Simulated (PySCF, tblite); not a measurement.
# HNO: changes of charge

What do calculations give for the changes of charge of HNO (`N=O`)?

Programs: tblite 0.8.0 and PySCF 2.14.0, with routines of our own; each step states its level. All values are computed. Atoms count from 0.

## 1. The system as given

3 atoms, charge 0, multiplicity 1; geometry from: start built from the parent or by distance geometry.

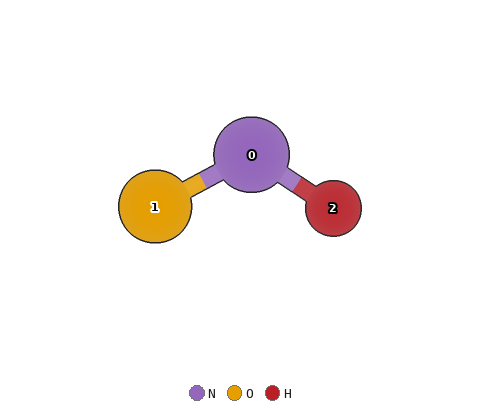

The starting geometry (nitrogen purple, oxygen amber, hydrogen red).

## 2. Optimising the geometry with GFN2-xTB

Job settings and geometry (Å):

```
{"job": {"kind": "relax", "xc": "GFN2-xTB", "basis": "xTB"}, "charge": 0, "multiplicity": 1}
N     -0.050000     0.367600    -0.005300
O      0.974600    -0.158700    -0.023000
H     -0.901600    -0.214000     0.003200
```

Run with:

```sh
$ OMP_NUM_THREADS=1 python redox_run.py task.json out
```

One launch serves the whole session: the jobs run in the order shown.

The log of the run:

```text
step      E/eV     max force
  0    -199.92733    4.962
  1    -199.86071    4.949
  2    -200.07173    1.249
  3    -200.08177    0.472
  4    -200.08337    0.129
  5    -200.08403    0.089
  6    -200.08422    0.032
  7    -200.08423    0.005
```

Relaxation path: (the energy doesn't fall at every step)

| step | energy from step 0 (eV) | largest force (eV/Å) |
| --- | --- | --- |
| 0 | 0.0000 | 4.9620 |
| 1 | 0.0666 | 4.9494 |
| 2 | -0.1444 | 1.2492 |
| 3 | -0.1544 | 0.4725 |
| 4 | -0.1560 | 0.1288 |
| 5 | -0.1567 | 0.0894 |
| 6 | -0.1569 | 0.0322 |
| 7 | -0.1569 | 0.0050 |

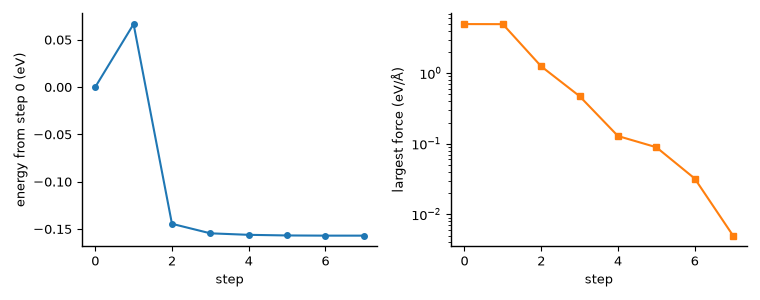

Energy and largest force along the relaxation.

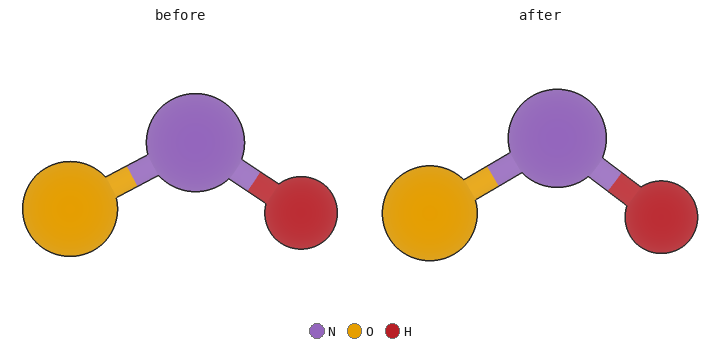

Before and after, at one scale.

Close pairs (by a distance rule), those that changed most:

| bond | before (Å) | after (Å) | change (Å) |
| --- | --- | --- | --- |
| N0–O1 | 1.152 | 1.201 | +0.049 |
| N0–H2 | 1.031 | 1.062 | +0.031 |

The end geometry stands in the next job.

## 3. Harmonic vibrations with GFN2-xTB

Job settings and geometry (Å):

```
{"job": {"kind": "ir", "xc": "GFN2-xTB", "basis": "xTB"}, "charge": 0, "multiplicity": 1}
N     -0.060323     0.414156    -0.004850
O      0.982241    -0.181909    -0.023267
H     -0.898957    -0.237323     0.003010
```

The log of the run:

```text
mode    cm-1     km/mol
  1    1466.4     30.45
  2    1662.6     64.56
  3    2738.3    102.07
ZPE 35.094  H(298)-E 45.031  G(298)-E -20.712 kJ/mol  S 220.50 J/(mol K)
```

The strongest bands and the atoms that carry them (share of the mass-weighted mode):

| cm⁻¹ | km/mol | atoms |
| --- | --- | --- |
| 1466 | 30.4 | H2 84 % |
| 1663 | 64.6 | N0 55 %, O1 45 % |
| 2738 | 102.1 | H2 94 % |

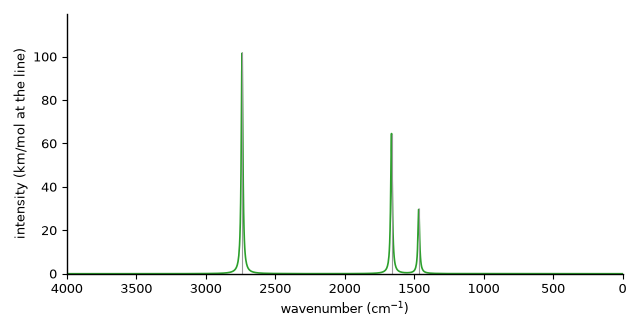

The infrared spectrum from these modes, unscaled. Lines are broadened to a width of 14 cm⁻¹ (Lorentzian).

## 4. Geometry optimisation at PBE0-D3(BJ)/ma-def2-SVP

Job settings and geometry (Å):

```
{"job": {"xc": "PBE0", "basis": "ma-def2-SVP", "d3": "d3bj", "grid": 1, "kind": "geom"}, "charge": 0, "multiplicity": 1}
N     -0.060323     0.414156    -0.004850
O      0.982241    -0.181909    -0.023267
H     -0.898957    -0.237323     0.003010
```

The log of the run:

```text
step   0  E = -130.23621435  max force = 0.024802
step   1  E = -130.23699157  max force = 0.005069
step   2  E = -130.23698942  max force = 0.003007
step   3  E = -130.23703984  max force = 0.000276
step   4  E = -130.23703995  max force = 0.000110
optimisation converged
```

Wall time 1.7 s (1 thread of INTEL XEON PLATINUM 8581C at 2.10GHz, shared host).

Along the way:

| step | energy from step 0 (eV) | largest force component (eV/Å) |
| --- | --- | --- |
| 0 | 0.0000 | 1.2754 |
| 1 | -0.0211 | 0.2607 |
| 2 | -0.0211 | 0.1546 |
| 3 | -0.0225 | 0.0142 |
| 4 | -0.0225 | 0.0057 |

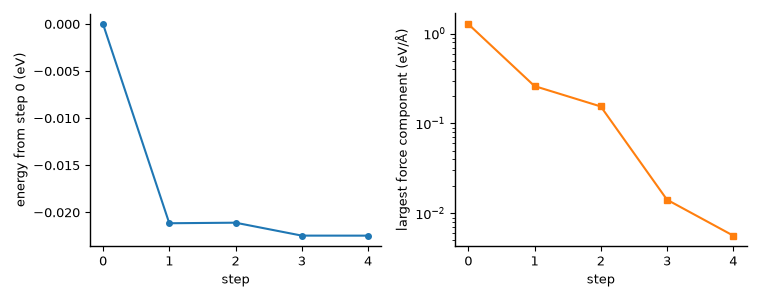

Energy and largest force along the relaxation.

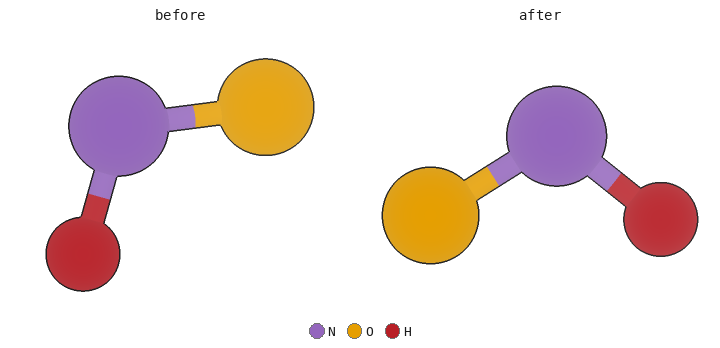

Before and after, at one scale.

Close pairs (by a distance rule), those that changed most:

| bond | before (Å) | after (Å) | change (Å) |
| --- | --- | --- | --- |
| N0–O1 | 1.201 | 1.189 | -0.012 |
| N0–H2 | 1.062 | 1.066 | +0.004 |

The final coordinates are the input of the step that follows.

| at the end point | value |
| --- | --- |
| point group (found at 0.08 Å tolerance) | Cs |
| rotational constants (GHz, main isotopes) | 561.4, 43.581, 40.442 |
| dipole moment (D) | 1.82 |

## 5. Harmonic vibrations (HNO): PBE0-D3(BJ)/ma-def2-SVP

Job settings and geometry (Å):

```
{"job": {"xc": "PBE0", "basis": "ma-def2-SVP", "d3": "d3bj", "grid": 2, "kind": "hessian"}, "charge": 0, "multiplicity": 1}
N      0.312094     0.311616    -0.015220
O     -0.868372     0.393789    -0.135934
H      0.579165    -0.710483     0.126039
```

The log of the run:

```text
coarse grid: 2768 points
cycle   1  E = -130.1544672731  dE =  2.641e-01  |g| = 5.612e-01  |ddm| = 1.886e+00
cycle   2  E = -129.9149063356  dE =  2.396e-01  |g| = 1.256e+00  |ddm| = 1.182e+00
cycle   3  E = -130.2173121005  dE = -3.024e-01  |g| = 4.356e-02  |ddm| = 7.873e-01
cycle   4  E = -130.2176237529  dE = -3.117e-04  |g| = 1.049e-02  |ddm| = 3.704e-02
cycle   5  E = -130.2176407343  dE = -1.698e-05  |g| = 3.689e-03  |ddm| = 9.946e-03
cycle   6  E = -130.2176436831  dE = -2.949e-06  |g| = 8.278e-04  |ddm| = 3.861e-03
final grid: 27576 points
cycle   7  E = -130.2370218989  dE =  1.221e-05  |g| = 1.172e-02  |ddm| = 1.487e-02
cycle   8  E = -130.2369134692  dE =  1.084e-04  |g| = 2.681e-02  |ddm| = 2.152e-02
cycle   9  E = -130.2370474277  dE = -1.340e-04  |g| = 1.995e-04  |ddm| = 1.539e-02
cycle  10  E = -130.2370474364  dE = -8.683e-09  |g| = 1.077e-04  |ddm| = 3.599e-04
cycle  11  E = -130.2370474389  dE = -2.470e-09  |g| = 2.911e-05  |ddm| = 1.218e-04
cycle  12  E = -130.2370474391  dE = -2.159e-10  |g| = 2.747e-06  |ddm| = 3.600e-05
cycle  13  E = -130.2370474391  dE = -1.640e-11  |g| = 1.193e-06  |ddm| = 1.558e-05
converged SCF energy = -130.2370474391

mode    cm-1
  1    1569.5
  2    1778.8
  3    2934.2
ZPE 37.578  H(298)-E 47.507  G(298)-E -18.237 kJ/mol  S 220.51 J/(mol K)
```

Run time: 5.4 s. Hardware: 1 thread of INTEL XEON PLATINUM 8581C at 2.10GHz, shared host.

Zero-point energy 37.58 kJ/mol (xTB gave 35.09).

## 6. Single point (HNO): PBE0-D3(BJ)/ma-def2-TZVP

Geometry: PBE0-D3(BJ)/ma-def2-SVP.

Job settings and geometry (Å):

```
{"job": {"kind": "sp", "xc": "PBE0", "basis": "ma-def2-TZVP", "d3": "d3bj", "grid": 2}, "charge": 0, "multiplicity": 1}
N      0.312094     0.311616    -0.015220
O     -0.868372     0.393789    -0.135934
H      0.579165    -0.710483     0.126039
```

The log of the run:

```text
coarse grid: 2768 points
cycle   1  E = -130.3210814073  dE =  2.727e-01  |g| = 6.049e-01  |ddm| = 1.419e+00
cycle   2  E = -130.0498685596  dE =  2.712e-01  |g| = 1.365e+00  |ddm| = 9.573e-01
cycle   3  E = -130.3890991707  dE = -3.392e-01  |g| = 4.827e-02  |ddm| = 6.549e-01
cycle   4  E = -130.3894818932  dE = -3.827e-04  |g| = 1.233e-02  |ddm| = 4.231e-02
cycle   5  E = -130.3895061361  dE = -2.424e-05  |g| = 3.910e-03  |ddm| = 9.212e-03
cycle   6  E = -130.3895089826  dE = -2.847e-06  |g| = 1.068e-03  |ddm| = 3.542e-03
final grid: 27576 points
cycle   7  E = -130.3871800356  dE =  6.184e-06  |g| = 1.218e-02  |ddm| = 1.140e-02
cycle   8  E = -130.3870707747  dE =  1.093e-04  |g| = 2.773e-02  |ddm| = 1.598e-02
cycle   9  E = -130.3872053957  dE = -1.346e-04  |g| = 6.479e-04  |ddm| = 1.157e-02
cycle  10  E = -130.3872054795  dE = -8.383e-08  |g| = 1.504e-04  |ddm| = 6.209e-04
cycle  11  E = -130.3872054842  dE = -4.671e-09  |g| = 3.197e-05  |ddm| = 1.397e-04
converged SCF energy = -130.3872054842
```

Wall time 0.38 s (1 thread of INTEL XEON PLATINUM 8581C at 2.10GHz, shared host).

## 7. Single point (HNO+ (doublet)): PBE0-D3(BJ)/ma-def2-TZVP

Geometry: PBE0-D3(BJ)/ma-def2-SVP, that of another charge or spin state.

Job settings and geometry (Å):

```
{"job": {"kind": "sp", "xc": "PBE0", "basis": "ma-def2-TZVP", "d3": "d3bj", "grid": 2}, "charge": 1, "multiplicity": 2}
N      0.312094     0.311616    -0.015220
O     -0.868372     0.393789    -0.135934
H      0.579165    -0.710483     0.126039
```

The log of the run:

```text
final grid: 27576 points
cycle   1  E = -129.9602076782  dE = -8.787e-03  |g| = 3.664e-01  |ddm| = 4.400e-01
cycle   2  E = -129.7822658332  dE =  1.779e-01  |g| = 7.771e-01  |ddm| = 4.511e-01
cycle   3  E = -129.9951164134  dE = -2.129e-01  |g| = 1.609e-01  |ddm| = 3.540e-01
cycle   4  E = -130.0050725296  dE = -9.956e-03  |g| = 8.977e-03  |ddm| = 7.190e-02
cycle   5  E = -130.0051312309  dE = -5.870e-05  |g| = 5.119e-03  |ddm| = 8.383e-03
cycle   6  E = -130.0051516583  dE = -2.043e-05  |g| = 2.183e-03  |ddm| = 4.014e-03
cycle   7  E = -130.0051623052  dE = -1.065e-05  |g| = 7.915e-04  |ddm| = 4.333e-03
cycle   8  E = -130.0051652727  dE = -2.968e-06  |g| = 4.669e-04  |ddm| = 2.325e-03
cycle   9  E = -130.0051665905  dE = -1.318e-06  |g| = 1.835e-04  |ddm| = 2.084e-03
cycle  10  E = -130.0051667479  dE = -1.575e-07  |g| = 5.970e-05  |ddm| = 7.807e-04
cycle  11  E = -130.0051667552  dE = -7.298e-09  |g| = 1.153e-05  |ddm| = 1.633e-04
converged SCF energy = -130.0051667552
```

Wall time 0.98 s (1 thread of INTEL XEON PLATINUM 8581C at 2.10GHz, shared host).

## 8. Relaxing the molecule with GFN2-xTB

This step treats HNO+ (doublet), labelled `[NH+]=O` (the label fixes atoms and charge, not where charge and spin sit).

Job settings and geometry (Å):

```
{"job": {"kind": "relax", "xc": "GFN2-xTB", "basis": "xTB"}, "charge": 1, "multiplicity": 2}
N      0.328300     0.305500    -0.020500
O     -0.879100     0.402400    -0.158900
H      0.596600    -0.718100     0.129200
```

The log of the run:

```text
step      E/eV     max force
  0    -184.15651    8.814
  1    -183.37146   24.936
  2    -184.62942    4.861
  3    -184.75120    2.557
  4    -184.82623    1.532
  5    -184.84454    1.027
  6    -184.85803    0.105
  7    -184.85811    0.018
  8    -184.85812    0.008
```

Along the way: (the energy doesn't fall at every step)

| step | energy from step 0 (eV) | largest force (eV/Å) |
| --- | --- | --- |
| 0 | 0.0000 | 8.8136 |
| 1 | 0.7850 | 24.9355 |
| 2 | -0.4729 | 4.8614 |
| 3 | -0.5947 | 2.5569 |
| 4 | -0.6697 | 1.5324 |
| 5 | -0.6880 | 1.0274 |
| 6 | -0.7015 | 0.1049 |
| 7 | -0.7016 | 0.0181 |
| 8 | -0.7016 | 0.0081 |

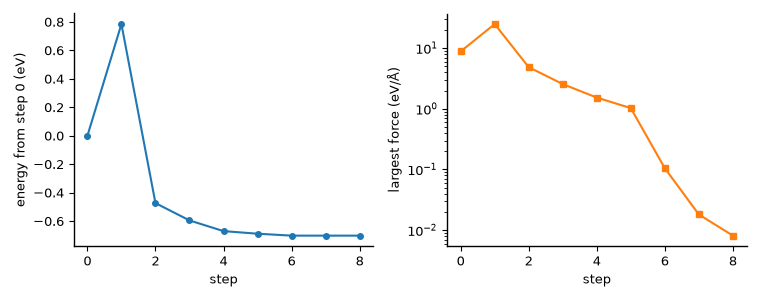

Energy and force, step by step.

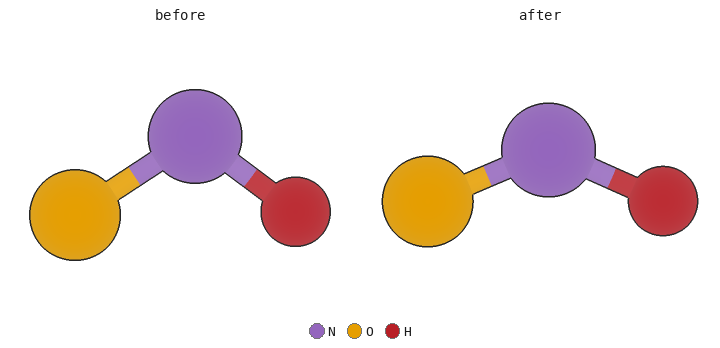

Before and after, at one scale.

Close pairs (by a distance rule), those that changed most:

| bond | before (Å) | after (Å) | change (Å) |
| --- | --- | --- | --- |
| N0–O1 | 1.219 | 1.116 | -0.103 |
| N0–H2 | 1.069 | 1.066 | -0.003 |

The end geometry stands in the next job.

## 9. Vibrational analysis with GFN2-xTB

Job settings and geometry (Å):

```
{"job": {"kind": "ir", "xc": "GFN2-xTB", "basis": "xTB"}, "charge": 1, "multiplicity": 2}
N      0.209232     0.213486    -0.022099
O     -0.860835     0.496083    -0.168146
H      0.697451    -0.719722     0.140024
```

The log of the run:

```text
mode    cm-1     km/mol
  1     926.4    126.44
  2    2053.7     48.03
  3    2669.6    160.48
ZPE 33.792  H(298)-E 43.837  G(298)-E -22.888 kJ/mol  S 223.80 J/(mol K)
```

The strongest bands and the atoms that carry them (share of the mass-weighted mode):

| cm⁻¹ | km/mol | atoms |
| --- | --- | --- |
| 926 | 126.4 | H2 79 %, N0 15 % |
| 2054 | 48.0 | N0 49 %, O1 47 % |
| 2670 | 160.5 | H2 91 % |

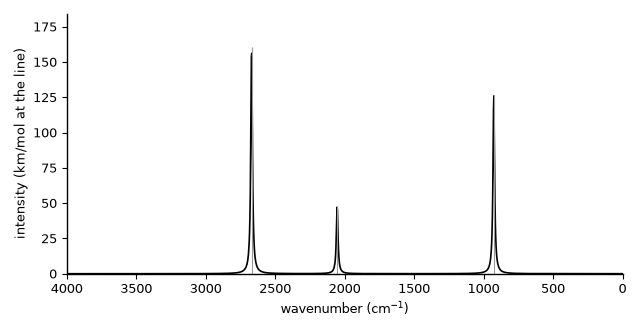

The infrared spectrum from these modes, unscaled. Lines are broadened to a width of 14 cm⁻¹ (Lorentzian).

## 10. Relaxing the molecule at PBE0-D3(BJ)/ma-def2-SVP

This step treats HNO+ (doublet), labelled `[NH+]=O` (the label fixes atoms and charge, not where charge and spin sit).

Job settings and geometry (Å):

```
{"job": {"xc": "PBE0", "basis": "ma-def2-SVP", "d3": "d3bj", "grid": 1, "kind": "geom"}, "charge": 1, "multiplicity": 2}
N      0.209232     0.213486    -0.022099
O     -0.860835     0.496083    -0.168146
H      0.697451    -0.719722     0.140024
```

The log of the run:

```text
step   0  E = -129.86355256  max force = 0.018029
step   1  E = -129.86465484  max force = 0.006915
step   2  E = -129.86483403  max force = 0.001702
step   3  E = -129.86484199  max force = 0.000208
optimisation converged
```

It took 1.6 s on 1 thread of INTEL XEON PLATINUM 8581C at 2.10GHz, shared host.

Relaxation path:

| step | energy from step 0 (eV) | largest force component (eV/Å) |
| --- | --- | --- |
| 0 | 0.0000 | 0.9271 |
| 1 | -0.0300 | 0.3556 |
| 2 | -0.0349 | 0.0875 |
| 3 | -0.0351 | 0.0107 |

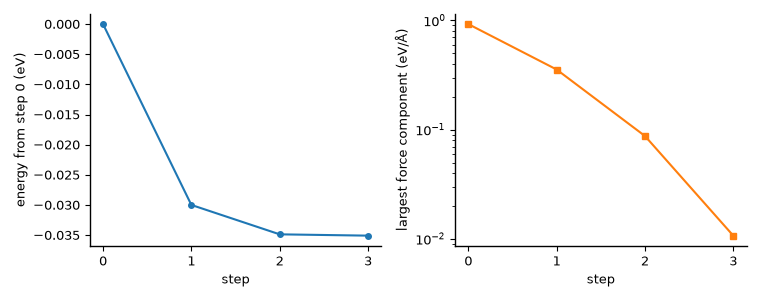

Energy and force, step by step.

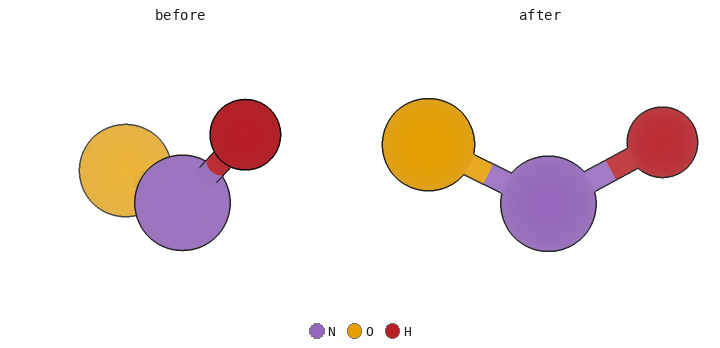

The geometry before (left) and after (right).

Close pairs (by a distance rule), those that changed most:

| bond | before (Å) | after (Å) | change (Å) |
| --- | --- | --- | --- |
| N0–H2 | 1.066 | 1.081 | +0.016 |
| N0–O1 | 1.116 | 1.118 | +0.002 |

The end geometry stands in the next job.

| at the end point | value |
| --- | --- |
| point group (found at 0.08 Å tolerance) | Cs |
| rotational constants (GHz, main isotopes) | 778.9, 46.382, 43.776 |
| ⟨S²⟩ | 0.753 |

## 11. Harmonic vibrations (HNO+ (doublet), [NH+]=O): PBE0-D3(BJ)/ma-def2-SVP

Job settings and geometry (Å):

```
{"job": {"xc": "PBE0", "basis": "ma-def2-SVP", "d3": "d3bj", "grid": 2, "kind": "hessian"}, "charge": 1, "multiplicity": 2}
N      0.164007     0.291790     0.048550
O     -0.270997     0.113778    -0.965700
H      0.153839    -0.414644     0.867173
```

The log of the run:

```text
coarse grid: 2768 points
cycle   1  E = -129.7477757100  dE =  8.282e-01  |g| = 4.507e-01  |ddm| = 1.358e+00
cycle   2  E = -129.5191731036  dE =  2.286e-01  |g| = 9.437e-01  |ddm| = 8.263e-01
cycle   3  E = -129.8379284863  dE = -3.188e-01  |g| = 1.470e-01  |ddm| = 5.579e-01
cycle   4  E = -129.8457085200  dE = -7.780e-03  |g| = 2.572e-02  |ddm| = 1.097e-01
cycle   5  E = -129.8459813567  dE = -2.728e-04  |g| = 3.136e-03  |ddm| = 2.499e-02
cycle   6  E = -129.8459875912  dE = -6.234e-06  |g| = 8.094e-04  |ddm| = 3.678e-03
final grid: 27576 points
cycle   7  E = -129.8648303642  dE =  1.276e-05  |g| = 8.365e-03  |ddm| = 1.017e-02
cycle   8  E = -129.8646953361  dE =  1.350e-04  |g| = 2.115e-02  |ddm| = 1.549e-02
cycle   9  E = -129.8648560248  dE = -1.607e-04  |g| = 2.414e-04  |ddm| = 1.118e-02
cycle  10  E = -129.8648561452  dE = -1.205e-07  |g| = 1.817e-04  |ddm| = 4.399e-04
cycle  11  E = -129.8648562296  dE = -8.439e-08  |g| = 7.239e-05  |ddm| = 5.007e-04
cycle  12  E = -129.8648562478  dE = -1.817e-08  |g| = 3.682e-05  |ddm| = 2.619e-04
cycle  13  E = -129.8648562511  dE = -3.305e-09  |g| = 1.268e-05  |ddm| = 1.174e-04
cycle  14  E = -129.8648562514  dE = -3.305e-10  |g| = 2.717e-06  |ddm| = 3.809e-05
cycle  15  E = -129.8648562514  dE = -1.199e-11  |g| = 3.414e-07  |ddm| = 7.026e-06
converged SCF energy = -129.8648562514

mode    cm-1
  1    1082.0
  2    2180.9
  3    2862.3
ZPE 36.637  H(298)-E 46.624  G(298)-E -20.327 kJ/mol  S 224.55 J/(mol K)
```

It took 7.5 s on 1 thread of INTEL XEON PLATINUM 8581C at 2.10GHz, shared host; peak memory 0.49 GiB.

Zero-point energy 36.64 kJ/mol (xTB gave 33.79).

## 12. Single point (HNO): PBE0-D3(BJ)/ma-def2-TZVP

Geometry: PBE0-D3(BJ)/ma-def2-SVP, that of another charge or spin state.

Job settings and geometry (Å):

```
{"job": {"kind": "sp", "xc": "PBE0", "basis": "ma-def2-TZVP", "d3": "d3bj", "grid": 2}, "charge": 0, "multiplicity": 1}
N      0.164007     0.291790     0.048550
O     -0.270997     0.113778    -0.965700
H      0.153839    -0.414644     0.867173
```

The log of the run:

```text
coarse grid: 2768 points
cycle   1  E = -130.3190174881  dE =  4.312e-01  |g| = 5.370e-01  |ddm| = 1.508e+00
cycle   2  E = -130.1590632149  dE =  1.600e-01  |g| = 1.096e+00  |ddm| = 9.646e-01
cycle   3  E = -130.3704491221  dE = -2.114e-01  |g| = 4.729e-02  |ddm| = 6.196e-01
cycle   4  E = -130.3708174788  dE = -3.684e-04  |g| = 9.005e-03  |ddm| = 4.000e-02
cycle   5  E = -130.3708293951  dE = -1.192e-05  |g| = 4.058e-03  |ddm| = 1.260e-02
cycle   6  E = -130.3708328081  dE = -3.413e-06  |g| = 7.778e-04  |ddm| = 4.740e-03
final grid: 27576 points
cycle   7  E = -130.3681730245  dE = -3.949e-07  |g| = 1.002e-02  |ddm| = 1.488e-02
cycle   8  E = -130.3681198551  dE =  5.317e-05  |g| = 2.029e-02  |ddm| = 1.231e-02
cycle   9  E = -130.3681894851  dE = -6.963e-05  |g| = 5.814e-04  |ddm| = 8.872e-03
cycle  10  E = -130.3681895544  dE = -6.925e-08  |g| = 1.321e-04  |ddm| = 6.817e-04
cycle  11  E = -130.3681895579  dE = -3.576e-09  |g| = 2.066e-05  |ddm| = 1.390e-04
converged SCF energy = -130.3681895579
```

Wall time 0.45 s (1 thread of INTEL XEON PLATINUM 8581C at 2.10GHz, shared host).

(Part 1 of 4 ends here.)

Hardware used for the timed runs behind this: one thread of various Intel Xeon processors. The machines were shared with other jobs.
